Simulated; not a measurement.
**CH6OSi: molecular dynamics**

Aim: follow the molecule's vibrations and see whether its bonds hold. The start is relaxed first. Runs: 40 steps of 2.5 fs under a Langevin thermostat at 700 K; 250 steps of 0.5 fs at constant energy, with velocities drawn for 300 K. SMILES of the start: C[SiH2]O.

Program: an electronic-structure code. Level of theory: RKS PBE-D4/def2-SVP. These are calculated values, not measurements.

## (1) The starting structure

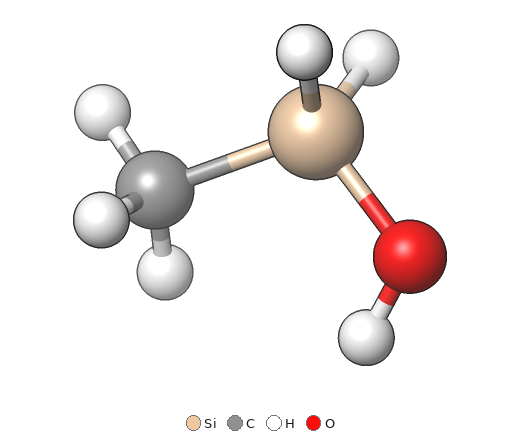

The starting structure, seen from a chosen angle (silicon light orange, carbon grey, hydrogen white, oxygen red).

Structure file:

```xyz
9

Si    0.0000    0.0000    0.0000
C     0.0000    0.0000    1.8700
H    -0.9996   -0.3092    2.2405
H     0.7676   -0.7111    2.2405
H     0.2320    1.0203    2.2405
H     1.3768    0.0000   -0.4862
H    -0.6877    1.1914   -0.4862
O    -0.7913   -1.3709   -0.5594
H    -1.2459   -1.8365    0.2129
```

## (2) Preparing the start

File input.yaml:

```yaml
crystal:
  periodic: [false, false, false]
  atoms:
    - { symbol: Si, position_ang: [0.0, 0.0, 0.0] }
    - { symbol: C, position_ang: [0.0, 0.0, 1.87] }
    - { symbol: H, position_ang: [-0.9996, -0.3092, 2.2405] }
    - { symbol: H, position_ang: [0.7676, -0.7111, 2.2405] }
    - { symbol: H, position_ang: [0.232, 1.0203, 2.2405] }
    - { symbol: H, position_ang: [1.3768, 0.0, -0.4862] }
    - { symbol: H, position_ang: [-0.6877, 1.1914, -0.4862] }
    - { symbol: O, position_ang: [-0.7913, -1.3709, -0.5594] }
    - { symbol: H, position_ang: [-1.2459, -1.8365, 0.2129] }
basis:
  gaussian: { orbitals: def2-SVP }
hamiltonian:
  xc: pbe
  dispersion: d4
relax:
  f_tol: 0.02
  max_steps: 40
```

Started as:

```bash
> dft run input.yaml --threads 2 --pin off --max-ram 3072MiB --backend cpu --events-out ev --progress --plain --runs-dir out
```

What it wrote, cut to the lines that bear on the results:

```text
Warning: RAYON_NUM_THREADS=2 ignored (pool sized by the plan → 2); use --threads N
[...]
Functional definition: PBE
[...]
845 factors; their error is unknown
[...]
mean field -11047.50388429 eV, -405.9882794807 hartree, gradient 1.1e-5 eV, S^2 0.000000; 0 other end points of the search recorded, 0 dependent functions left out
[...]
reference -11047.50391634 eV, -405.9882806585 hartree; 17, 17 occupied and 59, 59 virtual orbitals, 845 factors
relax step   1: F+E_penalty+E_count = -11047.63641517 eV  Δ(F+E_penalty+E_count) = +0.000e0 eV  max|allowed force component| = 1.329e0 eV/Å  Δτ_max = 0.0000 Å  (25 SCF iters, accepted)
[...]
relax step   3: F+E_penalty+E_count = -11047.74515767 eV  Δ(F+E_penalty+E_count) = -1.531e-2 eV  max|allowed force component| = 1.114e-1 eV/Å  Δτ_max = 0.0734 Å  (26 SCF iters, accepted)
[...]
relax step   5: F+E_penalty+E_count = -11047.76535477 eV  Δ(F+E_penalty+E_count) = -1.020e-2 eV  max|allowed force component| = 2.023e-1 eV/Å  Δτ_max = 0.0539 Å  (26 SCF iters, accepted)
[...]
relax step   7: F+E_penalty+E_count = -11047.77958065 eV  Δ(F+E_penalty+E_count) = -8.194e-4 eV  max|allowed force component| = 2.313e-1 eV/Å  Δτ_max = 0.2000 Å  (26 SCF iters, accepted)
[...]
relax step   9: F+E_penalty+E_count = -11047.78228451 eV  Δ(F+E_penalty+E_count) = -3.190e-4 eV  max|allowed force component| = 3.851e-2 eV/Å  Δτ_max = 0.0334 Å  (26 SCF iters, accepted)
[...]
relax step  10: F+E_penalty+E_count = -11047.78225025 eV  Δ(F+E_penalty+E_count) = +3.426e-5 eV  max|allowed force component| = 6.512e-2 eV/Å  Δτ_max = 0.0057 Å  (28 SCF iters, rejected (line search))
[...]
relax step  11: F+E_penalty+E_count = -11047.78240568 eV  Δ(F+E_penalty+E_count) = -1.212e-4 eV  max|allowed force component| = 1.187e-2 eV/Å  Δτ_max = 0.0028 Å  (21 SCF iters, accepted)
845 factors; their error is unknown
[...]
mean field -11047.65195047 eV, -405.9937208122 hartree, gradient 1.8e-5 eV, S^2 0.000000; 1 other end points of the search recorded, 0 dependent functions left out
[...]
reference -11047.65198279 eV, -405.9937219999 hartree; 17, 17 occupied and 59, 59 virtual orbitals, 845 factors
Total energy: -11047.78243800 eV, -405.9985161406 hartree
Atom 0 at    -0.019033    -0.065748     0.062239 Å, force     0.001523    -0.003955    -0.002392 eV/Å
Atom 1 at     0.044967     0.046529     1.942333 Å, force    -0.000425     0.000730     0.002858 eV/Å
Atom 2 at    -0.963163    -0.057511     2.394162 Å, force     0.000315     0.000861     0.001725 eV/Å
Atom 3 at     0.695937    -0.744860     2.366244 Å, force     0.000460     0.000430    -0.001810 eV/Å
Atom 4 at     0.451963     1.031139     2.254905 Å, force    -0.000404     0.000967    -0.002179 eV/Å
Atom 5 at     1.356794     0.095100    -0.514620 Å, force     0.001644     0.000656     0.002193 eV/Å
Atom 6 at    -0.910705     1.038513    -0.460239 Å, force     0.000583    -0.000331     0.001656 eV/Å
Atom 7 at    -0.538072    -1.575082    -0.484997 Å, force     0.008173     0.008507    -0.002380 eV/Å
Atom 8 at    -1.466789    -1.784082    -0.287427 Å, force    -0.011868    -0.007865     0.000328 eV/Å
Dipole moment:    -0.253283     0.035790     0.258949 e Å
```

Wall time 13 s (2 threads of Arm Neoverse V2, shared host); peak memory 0.13 GiB.

Relaxation path:

| step | energy from step 1 (eV) | largest force component (eV/Å) |
| --- | --- | --- |
| 1 | 0.0000 | 1.3294 |
| 2 | -0.0934 | 0.4660 |
| 3 | -0.1087 | 0.1114 |
| 4 | -0.1187 | 0.5757 |
| 5 | -0.1289 | 0.2023 |
| 6 | -0.1423 | 0.1213 |
| 7 | -0.1432 | 0.2313 |
| 8 | -0.1455 | 0.0212 |
| 9 | -0.1459 | 0.0385 |
| 10x | -0.1458 | 0.0651 |
| 11 | -0.1460 | 0.0119 |

Step 1 is the start. 1 step was tried and not accepted (marked x).

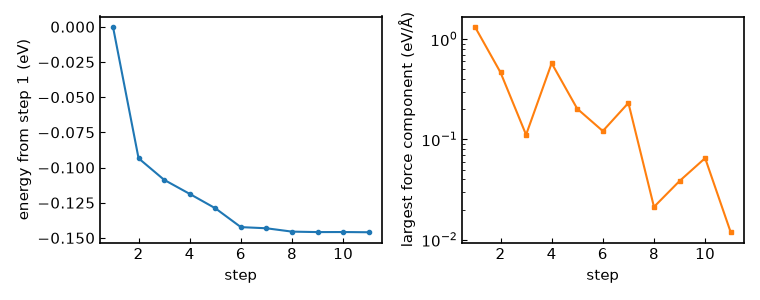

How energy and force went from step to step.

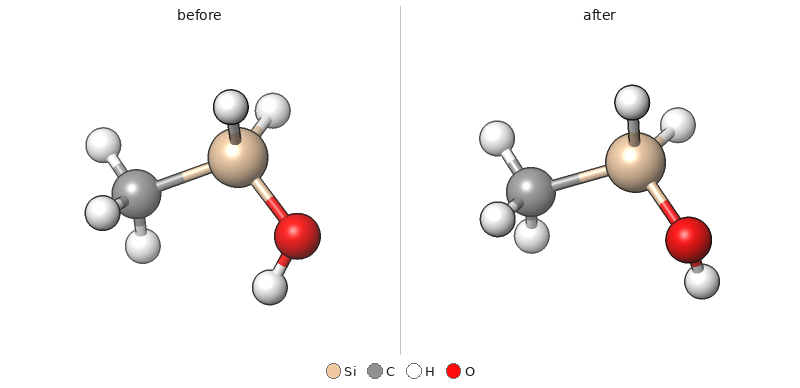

The structure before (left) and after (right), drawn at the same scale.

After: Bond lengths: Si1–C2 1.885 Å, C2–H3 1.110 Å, C2–H4 1.109 Å, C2–H5 1.110 Å, Si1–H6 1.501 Å, Si1–H7 1.512 Å, Si1–O8 1.687 Å, O8–H9 0.972 Å. Angles: Si1–C2–H3 111.7°, Si1–C2–H4 111.0°, Si1–C2–H5 110.3°, H3–C2–H4 108.1°, H3–C2–H5 107.6°, H4–C2–H5 108.1°, C2–Si1–H6 110.2°, C2–Si1–H7 108.7°, C2–Si1–O8 112.8°, H6–Si1–H7 109.2°, H6–Si1–O8 104.7°, H7–Si1–O8 111.1°, Si1–O8–H9 114.8°.

## (3) Run 1

40 steps of 2.5 fs under a Langevin thermostat at 700 K, from the relaxed start.

File input.yaml:

```yaml
crystal:
  periodic: [false, false, false]
  atoms:
    - { symbol: Si, position_ang: [-0.019033, -0.065748, 0.062239] }
    - { symbol: C, position_ang: [0.044967, 0.046529, 1.942333] }
    - { symbol: H, position_ang: [-0.963163, -0.057511, 2.394162] }
    - { symbol: H, position_ang: [0.695937, -0.74486, 2.366244] }
    - { symbol: H, position_ang: [0.451963, 1.031139, 2.254905] }
    - { symbol: H, position_ang: [1.356794, 0.0951, -0.51462] }
    - { symbol: H, position_ang: [-0.910705, 1.038513, -0.460239] }
    - { symbol: O, position_ang: [-0.538072, -1.575082, -0.484997] }
    - { symbol: H, position_ang: [-1.466789, -1.784082, -0.287427] }
basis:
  gaussian: { orbitals: def2-SVP }
hamiltonian:
  xc: pbe
  dispersion: d4
md:
  timestep: 2.5
  n_steps: 40
  ensemble: nvt_langevin
  temperature: 700.0
  initial_velocities: maxwell_boltzmann
  seed: 728302
  friction: 0.02
```

Started as:

```bash
> dft run input.yaml --threads 2 --pin off --max-ram 3072MiB --backend cpu --events-out ev --progress --plain --runs-dir out
```

What it wrote, cut to the lines that bear on the results:

```text
Warning: RAYON_NUM_THREADS=2 ignored (pool sized by the plan → 2); use --threads N
[...]
Functional definition: PBE
[...]
845 factors; their error is unknown
[...]
mean field -11047.65194763 eV, -405.9937207078 hartree, gradient 2.6e-5 eV, S^2 0.000000; 0 other end points of the search recorded, 0 dependent functions left out
[...]
reference -11047.65197982 eV, -405.9937218909 hartree; 17, 17 occupied and 59, 59 virtual orbitals, 845 factors
md step     0: t =     0.00 fs  T =   622.2 K  F+E_penalty+E_count = -11047.78240285 eV  E_kin = 0.723856 eV  (25 SCF iters)
[...]
md step    10: t =    25.00 fs  T =   434.2 K  F+E_penalty+E_count = -11047.46039934 eV  E_kin = 0.505156 eV  (26 SCF iters, 7 dispersion substeps)
[...]
md step    20: t =    50.00 fs  T =   307.7 K  F+E_penalty+E_count = -11047.55623420 eV  E_kin = 0.358012 eV  (27 SCF iters, 7 dispersion substeps)
[...]
Total energy: -11041.00019258 eV, -405.7492732187 hartree
Atom 0 at     0.189465     0.058350     0.272765 Å, force    -0.991049    -1.434243    -0.939263 eV/Å
Atom 1 at    -0.538809     0.193826     2.018074 Å, force     0.392343     1.935548    -0.359152 eV/Å
Atom 2 at    -1.371619    -0.422020     2.315914 Å, force    -0.703719    -0.628361     0.183235 eV/Å
Atom 3 at     0.303356     0.136738     2.720094 Å, force     0.283539    -0.535044     0.290909 eV/Å
Atom 4 at    -0.829721     1.292993     2.151868 Å, force    -0.081334    -0.884271    -0.284747 eV/Å
Atom 5 at     1.622668     0.309524     0.470141 Å, force     0.811933     0.014984    -0.100340 eV/Å
Atom 6 at    -0.340533     1.186032    -0.575252 Å, force    -0.162803     0.470202    -0.283131 eV/Å
Atom 7 at    -0.267515    -1.082713    -0.917868 Å, force     0.296232     0.779660     1.636204 eV/Å
Atom 8 at    -1.451845    -4.008665     0.657847 Å, force     0.154858     0.281526    -0.143717 eV/Å
Dipole moment:    -0.014198     0.186955     0.529927 e Å
```

It took 42 s on 2 threads of Arm Neoverse V2, shared host; peak memory 0.16 GiB.

## (4) Frames and traces

The trajectory, every 2 steps (energies from step 0):

| time (fs) | T (K) | potential energy change (meV/atom) |
| --- | --- | --- |
| 0.0 | 622 | 0.0 |
| 5.0 | 293 | 50.9 |
| 10.0 | 198 | 63.6 |
| 15.0 | 386 | 48.3 |
| 20.0 | 471 | 29.3 |
| 25.0 | 434 | 35.8 |
| 30.0 | 340 | 48.4 |
| 35.0 | 390 | 19.1 |
| 40.0 | 332 | 21.2 |
| 45.0 | 198 | 26.9 |
| 50.0 | 308 | 25.1 |
| 55.0 | 366 | 28.4 |
| 60.0 | 468 | 30.7 |
| 65.0 | 445 | 35.0 |
| 70.0 | 468 | 41.4 |
| 75.0 | 479 | 43.3 |
| 80.0 | 477 | 67.5 |
| 85.0 | 538 | 79.5 |
| 90.0 | 4510 | 445.2 |
| 95.0 | 1528 | 729.7 |
| 100.0 | 1517 | 753.6 |

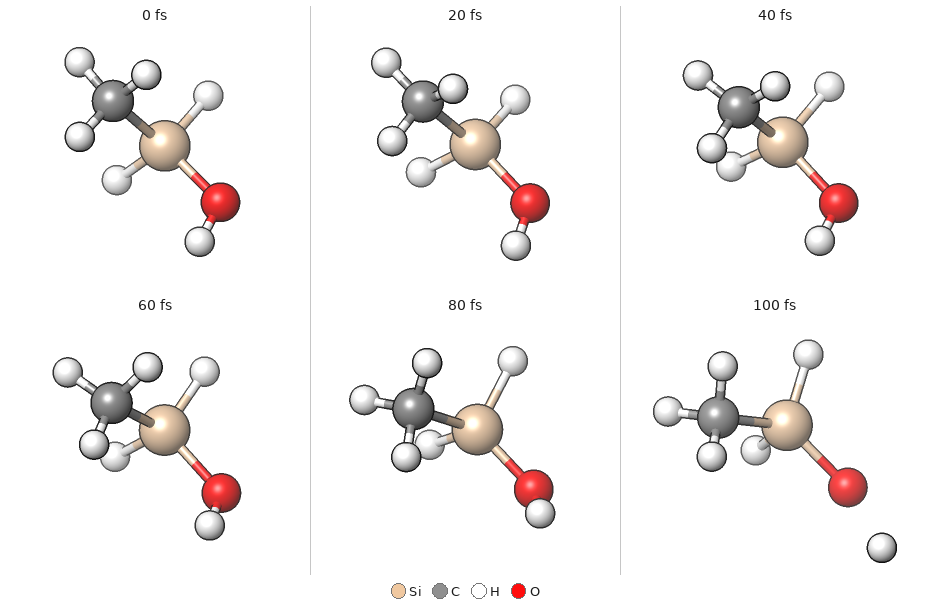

The system at six times, viewed from a free direction. Sticks join atoms within a bonding distance in each frame.

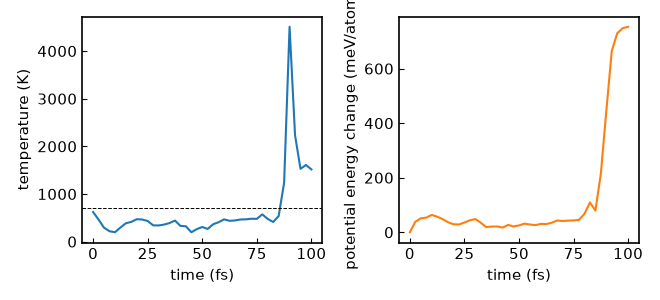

Time series of the run, each on its own scale. The dashed line is the set temperature.

Bonds that form or break, judged by distance (formed within 1.15 times the sum of covalent radii and held on average over 10 fs, broken when stretched by half; pairs already stretched at the start don't count as bonds):

| time (fs) | bond | event |
| --- | --- | --- |
| 90.0 | O8–H9 | breaks |

## (5) Snapshots as a file

Positions (Å) and forces (eV/Å):

```xyz
9
time_fs=12.5 T=296 dE=0.5129
Si   -0.049   -0.056    0.039    1.582    0.733    0.456
C     0.047    0.002    1.965   -2.742   -1.536   -0.735
H    -1.088    0.059    2.125    0.742   -0.011    0.368
H     0.365   -0.832    2.648    0.244    0.266   -0.776
H     0.389    0.944    2.311    0.822    1.539    0.542
H     1.432    0.205   -0.442   -1.106   -0.367   -0.109
H    -0.904    1.244   -0.399    0.493   -1.319    0.294
O    -0.549   -1.589   -0.510   -0.212    0.746    0.046
H    -1.478   -1.779   -0.269    0.177   -0.051   -0.084
9
time_fs=25.0 T=434 dE=0.3220
Si   -0.037   -0.037    0.038   -0.223    0.651   -0.111
C    -0.072   -0.033    1.980    0.168   -0.079   -0.003
H    -1.155   -0.173    2.325    1.033    0.037   -0.343
H     0.559   -0.879    2.327   -0.308   -0.238    0.136
H     0.364    0.847    2.540   -0.389   -0.182   -0.686
H     1.266    0.221   -0.816   -0.659   -0.356    1.006
H    -0.917    1.153   -0.306   -0.053   -0.138   -0.141
O    -0.616   -1.494   -0.578    0.304   -0.098   -0.092
H    -1.509   -1.871   -0.514    0.126    0.402    0.235
9
time_fs=37.5 T=443 dE=0.1872
Si   -0.046    0.043    0.034    1.325   -1.375   -0.186
C    -0.108   -0.121    1.908    0.507    0.488   -0.111
H    -1.154   -0.310    2.203   -0.196   -0.091    0.105
H     0.529   -0.971    2.238   -0.071    0.257    0.177
H     0.196    0.857    2.376    0.028   -0.562    0.000
H     1.407    0.146   -0.599   -1.096    0.051    0.630
H    -0.836    1.208   -0.291   -0.630    1.012   -0.466
O    -0.613   -1.391   -0.659   -1.163   -0.461    0.009
H    -1.534   -1.730   -0.455    1.295    0.681   -0.158
9
time_fs=50.0 T=308 dE=0.2262
Si   -0.050    0.065    0.061    1.879    0.328    0.102
C    -0.181   -0.103    1.919    1.091    0.393   -0.482
H    -1.150   -0.438    2.223   -1.260   -0.208    0.660
H     0.582   -0.789    2.318    0.086   -0.323   -0.074
H     0.076    0.882    2.336   -0.261    0.323    0.315
H     1.454    0.173   -0.220   -0.486    0.017   -0.130
H    -0.679    1.338   -0.416   -0.296    0.040   -0.094
O    -0.582   -1.335   -0.688    0.744    0.277   -0.645
H    -1.402   -1.481   -0.234   -1.498   -0.844    0.348
9
time_fs=62.5 T=438 dE=0.2705
Si    0.019    0.047    0.124   -1.020    0.499   -1.045
C    -0.274   -0.016    1.986   -0.659   -0.622   -0.807
H    -1.256   -0.447    2.296    0.303   -0.086   -0.181
H     0.553   -0.635    2.305    0.477   -0.649    0.813
H    -0.202    0.946    2.470    0.226    0.987    0.308
H     1.533    0.129   -0.153   -0.642   -0.008    0.075
H    -0.733    1.324   -0.464    0.687   -0.825    0.353
O    -0.562   -1.317   -0.736   -0.225   -0.248    0.635
H    -1.292   -1.909   -0.406    0.853    0.951   -0.153
9
time_fs=75.0 T=479 dE=0.3897
Si    0.057    0.007    0.175   -0.490    1.626    0.083
C    -0.365    0.035    2.036   -0.654   -1.027    0.189
H    -1.341   -0.556    2.174    0.912    0.634    0.182
H     0.426   -0.370    2.725   -0.359   -0.192   -0.503
H    -0.519    1.067    2.399   -0.242    0.190   -0.200
H     1.527    0.117    0.074    0.510   -0.104   -0.193
H    -0.515    1.361   -0.440    0.300   -1.034    0.379
O    -0.478   -1.252   -0.780   -1.537   -2.403    0.575
H    -1.055   -2.062   -0.485    1.559    2.310   -0.513
9
time_fs=87.5 T=1235 dE=1.9341
Si    0.114    0.005    0.217   -0.374    1.031    0.705
C    -0.470    0.109    2.069    1.493   -1.078   -0.054
H    -1.376   -0.466    2.335   -0.195    0.037   -0.153
H     0.353   -0.217    2.826   -1.050    0.713   -1.013
H    -0.694    1.189    2.087    0.029    0.161    0.567
H     1.540    0.277    0.055    1.007   -0.259    0.260
H    -0.416    1.205   -0.425   -0.539    0.800   -0.235
O    -0.373   -1.206   -0.791    7.703   14.455   -8.605
H    -0.693   -1.823   -0.438   -8.074  -15.861    8.527
9
time_fs=100.0 T=1517 dE=6.7822
Si    0.190    0.058    0.273   -0.991   -1.434   -0.939
C    -0.539    0.194    2.018    0.392    1.935   -0.359
H    -1.372   -0.422    2.316   -0.704   -0.628    0.183
H     0.303    0.137    2.720    0.283   -0.535    0.291
H    -0.830    1.293    2.152   -0.081   -0.884   -0.285
H     1.623    0.309    0.470    0.812    0.015   -0.100
H    -0.341    1.186   -0.575   -0.163    0.470   -0.283
O    -0.268   -1.083   -0.918    0.296    0.780    1.636
H    -1.452   -4.009    0.658    0.155    0.281   -0.144
```

Reading of run 1. The run blows up, reaching 4510 K, so it describes no real motion.

## (6) Run 2

250 steps of 0.5 fs at constant energy, with velocities drawn for 300 K, from the relaxed start.

Edit input.yaml of step 3 so:

```diff
@@ -18,8 +18,7 @@
 md:
-  timestep: 2.5
-  n_steps: 40
-  ensemble: nvt_langevin
-  temperature: 700.0
+  timestep: 0.5
+  n_steps: 250
+  ensemble: nve
+  temperature: 300.0
   initial_velocities: maxwell_boltzmann
-  seed: 728302
-  friction: 0.02
+  seed: 126905
```

Started as:

```bash
> dft run input.yaml --threads 2 --pin off --max-ram 3072MiB --backend cpu --events-out ev --progress --plain --runs-dir out
```

What it wrote, cut to the lines that bear on the results:

```text
Warning: RAYON_NUM_THREADS=2 ignored (pool sized by the plan → 2); use --threads N
[...]
Functional definition: PBE
[...]
845 factors; their error is unknown
[...]
mean field -11047.65194763 eV, -405.9937207078 hartree, gradient 2.6e-5 eV, S^2 0.000000; 0 other end points of the search recorded, 0 dependent functions left out
[...]
reference -11047.65197982 eV, -405.9937218909 hartree; 17, 17 occupied and 59, 59 virtual orbitals, 845 factors
md step     0: t =     0.00 fs  T =   300.0 K  F+E_penalty+E_count = -11047.78240285 eV  E_kin = 0.271446 eV  conserved = -11047.51095685 eV  (25 SCF iters)
[...]
md step    17: t =     8.50 fs  T =   111.6 K  F+E_penalty+E_count = -11047.60978050 eV  E_kin = 0.100966 eV  conserved = -11047.50881431 eV  (28 SCF iters, 3 dispersion substeps)
[...]
md step    34: t =    17.00 fs  T =   174.5 K  F+E_penalty+E_count = -11047.66829693 eV  E_kin = 0.157872 eV  conserved = -11047.51042488 eV  (28 SCF iters, 3 dispersion substeps)
[...]
md step    51: t =    25.50 fs  T =   111.0 K  F+E_penalty+E_count = -11047.60956613 eV  E_kin = 0.100401 eV  conserved = -11047.50916557 eV  (28 SCF iters, 3 dispersion substeps)
[...]
md step    68: t =    34.00 fs  T =   140.5 K  F+E_penalty+E_count = -11047.63696720 eV  E_kin = 0.127099 eV  conserved = -11047.50986781 eV  (28 SCF iters, 3 dispersion substeps)
md step    69: t =    34.50 fs  T =   122.7 K  F+E_penalty+E_count = -11047.62052168 eV  E_kin = 0.111066 eV  conserved = -11047.50945586 eV  (28 SCF iters, 3 dispersion substeps)
md step    70: t =    35.00 fs  T =   109.7 K  F+E_penalty+E_count = -11047.60845181 eV  E_kin = 0.099265 eV  conserved = -11047.50918694 eV  (28 SCF iters, 3 dispersion substeps)
```

## (7) The output, continued: dynamics from the start

Output, continued, cut to the lines that bear on the results:

```text
md step    71: t =    35.50 fs  T =   105.9 K  F+E_penalty+E_count = -11047.60491510 eV  E_kin = 0.095799 eV  conserved = -11047.50911626 eV  (28 SCF iters, 3 dispersion substeps)
[...]
md step    94: t =    47.00 fs  T =   116.0 K  F+E_penalty+E_count = -11047.61434077 eV  E_kin = 0.104946 eV  conserved = -11047.50939484 eV  (28 SCF iters, 3 dispersion substeps)
[...]
md step   117: t =    58.50 fs  T =   127.8 K  F+E_penalty+E_count = -11047.62520782 eV  E_kin = 0.115676 eV  conserved = -11047.50953181 eV  (28 SCF iters, 3 dispersion substeps)
[...]
md step   140: t =    70.00 fs  T =   195.8 K  F+E_penalty+E_count = -11047.68726454 eV  E_kin = 0.177157 eV  conserved = -11047.51010792 eV  (28 SCF iters)
[...]
md step   163: t =    81.50 fs  T =   167.4 K  F+E_penalty+E_count = -11047.66162601 eV  E_kin = 0.151436 eV  conserved = -11047.51019013 eV  (28 SCF iters, 3 dispersion substeps)
md step   164: t =    82.00 fs  T =   176.0 K  F+E_penalty+E_count = -11047.66952218 eV  E_kin = 0.159232 eV  conserved = -11047.51029002 eV  (28 SCF iters, 3 dispersion substeps)
md step   165: t =    82.50 fs  T =   175.2 K  F+E_penalty+E_count = -11047.66878551 eV  E_kin = 0.158528 eV  conserved = -11047.51025801 eV  (27 SCF iters, 3 dispersion substeps)
```

## (8) More of the same log: dynamics from the start

The log, continued, cut to the lines that bear on the results:

```text
md step   166: t =    83.00 fs  T =   165.6 K  F+E_penalty+E_count = -11047.65994268 eV  E_kin = 0.149850 eV  conserved = -11047.51009238 eV  (28 SCF iters, 3 dispersion substeps)
[...]
md step   185: t =    92.50 fs  T =   184.9 K  F+E_penalty+E_count = -11047.67782914 eV  E_kin = 0.167284 eV  conserved = -11047.51054490 eV  (28 SCF iters, 3 dispersion substeps)
[...]
md step   204: t =   102.00 fs  T =   122.1 K  F+E_penalty+E_count = -11047.61990835 eV  E_kin = 0.110465 eV  conserved = -11047.50944307 eV  (28 SCF iters, 3 dispersion substeps)
[...]
md step   223: t =   111.50 fs  T =    93.1 K  F+E_penalty+E_count = -11047.59299860 eV  E_kin = 0.084194 eV  conserved = -11047.50880454 eV  (28 SCF iters, 3 dispersion substeps)
[...]
Total energy: -11047.66788123 eV, -405.9943062568 hartree
Atom 0 at    -0.024790    -0.091574     0.084231 Å, force    -0.178500     0.048532     0.049066 eV/Å
Atom 1 at     0.052467     0.087550     1.960672 Å, force    -0.732408    -0.107734    -0.059417 eV/Å
Atom 2 at    -0.917375    -0.130954     2.488654 Å, force     0.595625    -0.220796    -0.130315 eV/Å
Atom 3 at     0.910119    -0.518543     2.306608 Å, force    -0.222921    -0.250668     0.300953 eV/Å
Atom 4 at     0.283123     1.130001     2.221122 Å, force     0.152774     0.433229    -0.063036 eV/Å
Atom 5 at     1.361191    -0.047445    -0.354041 Å, force     0.858373     0.178021    -0.364057 eV/Å
Atom 6 at    -0.803882     1.019140    -0.562378 Å, force    -0.139515     0.146173     0.070093 eV/Å
Atom 7 at    -0.544139    -1.571212    -0.536605 Å, force    -0.715509    -0.107655     0.369392 eV/Å
Atom 8 at    -1.501794    -1.704565    -0.359093 Å, force     0.382080    -0.119103    -0.172679 eV/Å
Dipole moment:    -0.277440     0.075740     0.271877 e Å
```

Wall time 3.9 min (2 threads of Arm Neoverse V2, shared host); peak memory 0.13 GiB.

(Part 1 of 2 ends here.)
